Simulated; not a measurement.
# Ge2Sb: what a guessed cell relaxes into

Where does this trial cell of Ge2Sb go when cell and atoms are let free?

Computed with an electronic-structure code (DFT PBE, scalar-relativistic, plane waves, PAW, unless a step's input says otherwise).

1 further run of the same task is left out (it didn't finish).

## 1. The system as given

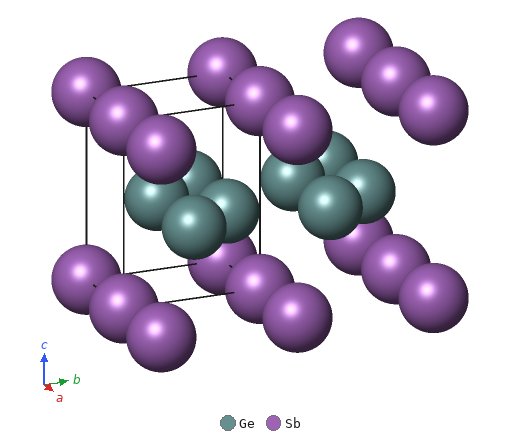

Start, viewed slightly off an axis; germanium teal, antimony purple. 2×2×1 cells are drawn. Atoms on the faces are drawn again on the opposite ones.

Structure file:

```
Ge Sb
1.0
     3.98640    0.00000    0.00000
    -1.99320    3.45232    0.00000
     0.00000    0.00000    4.15116
Ge Sb
2 1
Direct
  0.33333 0.66667 0.50000
  0.66667 0.33333 0.50000
  0.00000 0.00000 0.00000
```

The cell is invented: species swapped into a database cell of TaB2 (P6/mmm, No. 191), with Sb on the Ta sites and Ge on the B sites. The dimensions are guesses.

## 2. Probe: one point on a coarse mesh

Contents of input.yaml:

```yaml
crystal:
  lattice:
    - [3.98639901, 0.0, 0.0]
    - [-1.9931995, 3.45232281, 0.0]
    - [0.0, 0.0, 4.15115843]
  atoms:
    - { symbol: Ge, position: [0.33333333, 0.66666667, 0.5] }
    - { symbol: Ge, position: [0.66666667, 0.33333333, 0.5] }
    - { symbol: Sb, position: [0.0, 0.0, 0.0] }
basis:
  ecutwfc: 420
kpoints:
  mp_grid: { grid: [6, 6, 4] }
hamiltonian:
  xc: pbe
scf:
  occupations: { method: gaussian, width: 0.1 }
  lower_state_search: "off"
output:
  forces: true
  stress: true
  eigenvalues: true
```

Started as:

```sh
$ dft run input.yaml --threads 1 --pin off --max-ram 2560MiB --backend cpu --events-out ev --progress --plain --runs-dir out
```

What it wrote, shortened:

```text
[...]
SCF converged after 7 iterations
Free energy (F): -15072.039040 eV
[...]
E sigma→0 (E₀):  -15072.034257 eV
Entropy (-TS):   -0.009566 eV (-3.189 meV/atom)
Fermi energy:    13.398503 eV
[...]
--- Forces (eV/Å), atoms counted from 1 ---
  atom   1  Ge    -0.00000000    -0.00000000     0.00000000
  atom   2  Ge     0.00000000     0.00000000     0.00000000
  atom   3  Sb    -0.00000000    -0.00000000     0.00000000
[...]
--- Stress (GPa, compression-positive) ---
       28.494368       0.000000       0.000000
       -0.000000      28.494368      -0.000000
        0.000000      -0.000000      15.665777
  P = ⅓ Tr σ = 24.2182 GPa (242.182 kbar)
--- Band table (eV; the first three rows and the last of 21) ---
  k-point 0: bands = ["-15.7882", "-15.7882", "-15.7832", "-15.7814", "-15.7814", "-11.9571", "-11.9110", "-11.9110", "-11.8611", "-11.8611", "-11.7185", "-11.7185", "-11.6613", "-11.6613", "-11.6231", "-1.2723", "6.5011", "8.3614", "10.8319", "10.8319", "11.7315", "12.2435", "12.2435", [...]
[...]
```

Wall time 1.4 s (1 thread of Intel Xeon Platinum 8488C (Sapphire Rapids), shared host); peak memory 0.36 GiB.

The probe gives pressure 24.2 GPa, largest force 0.00 eV/Å, gap on this mesh none (metal). A guess like this is first relaxed loosely on the coarse mesh.

[end of part 1 of 3]
